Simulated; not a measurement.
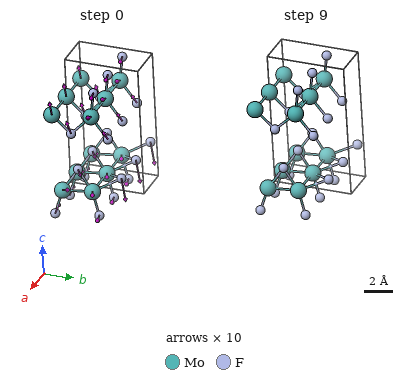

The structure of solid Mo$_{2}$F$_{3}$ (a generated structure, set up in P1) (coarse preliminary run) before (left) and after (right) a relaxation, at one scale. The purple arrows give the displacements (the part carried along by the change of the cell is left out), 10 times their true length.

The picture is a ball-and-stick view of the cell of the calculation, repeated 3 × 1 × 1 with one cell outlined, seen from a free direction.

Theory: DFT PBE, scalar-relativistic, plane waves, PAW.

The input:
```yaml
crystal:
  lattice:
    - [2.6708209717, 0.0, 0.0]
    - [-0.5694500106, 5.5018463131, 0.0]
    - [-0.0968083196, -0.4748156293, 10.2828281793]
  atoms:
    - { symbol: Mo, position: [0.4705614805, 0.6064767246, 0.1989411597] }
    - { symbol: Mo, position: [0.650227573, 0.2331456487, 0.2016906895] }
    - { symbol: Mo, position: [0.6452373141, 0.1347661007, 0.8078346568] }
    - { symbol: Mo, position: [0.4283287002, 0.625699725, 0.806424687] }
    - { symbol: F, position: [0.0773122668, 0.9301718649, 0.2798836857] }
    - { symbol: F, position: [0.5692943558, 0.4427053716, 0.3794754821] }
    - { symbol: F, position: [0.5311038887, 0.8681044398, 0.6599257812] }
    - { symbol: F, position: [0.5342781316, 0.3637922564, 0.6577735183] }
    - { symbol: F, position: [0.4215367487, 0.6736213281, 0.0026430939] }
    - { symbol: F, position: [0.6721195405, 0.1215165403, 0.0054072458] }
basis:
  ecutwfc: 420
kpoints:
  mp_grid: { grid: [6, 4, 2] }
hamiltonian:
  xc: pbe
scf:
  occupations: { method: gaussian, width: 0.1 }
  lower_state_search: "off"
output:
  forces: true
  stress: true
  eigenvalues: true
relax:
  adjacent_minimum: "off"
  f_tol: 0.04
  max_steps: 70
  cell: { stress_tol: 0.4 }
```

Command:
```bash
dft run input.yaml --threads 1 --pin off --max-ram 2560MiB --backend cpu --events-out ev --progress --plain --runs-dir out
```

> What changed between the two?

The largest move relative to the cell is that of F5, 0.22 Å along [−1 0 −2]. Largest moves by element: F 0.22 Å, Mo 0.12 Å. The volume changes by +1.7 %, with a 2.671 → 2.570 Å (−3.8 %), b 5.531 → 5.765 Å (+4.2 %), c 10.294 → 10.470 Å (+1.7 %), α 92.6° → 93.7°, γ 95.9° → 96.9°. Near-neighbour distances that change, for instance: Mo1–F5 2.402 → 2.265 Å, Mo3–Mo4 2.835 → 2.971 Å, Mo1–Mo1 2.671 → 2.570 Å, Mo1–Mo2 2.853 → 2.917 Å. Bond angles that change, for instance: Mo1–F5–Mo2 138.2° → 148.5°, Mo1–F5–Mo2 94.5° → 102.8°, Mo1–F5–Mo2 139.5° → 147.6°. The space group stays P1 (No. 1). Over 6 accepted moves (9 points after the start) the energy falls by 21.2 meV per atom. Largest force component: 0.6 eV/Å at the start, 0.013 eV/Å at the end. The pressure goes from −0.03 to 0.00 GPa. The line search rejected the trial step at point 4 of the run, counted from 0. At 2 points the geometry stayed and the basis and grid were re-selected for the new cell (energy shift of 1.6 meV per atom at most each time).

Limits of the set-up: the k-point mesh may be coarse for a cell with partly filled bands.

The PBE cell relaxation behind this (10 atoms in its input) took 2.6 min of wall time on one thread of Intel Xeon Platinum 8488C (Sapphire Rapids), with a peak memory of 0.51 GiB. The host was shared, and the program was a development build.
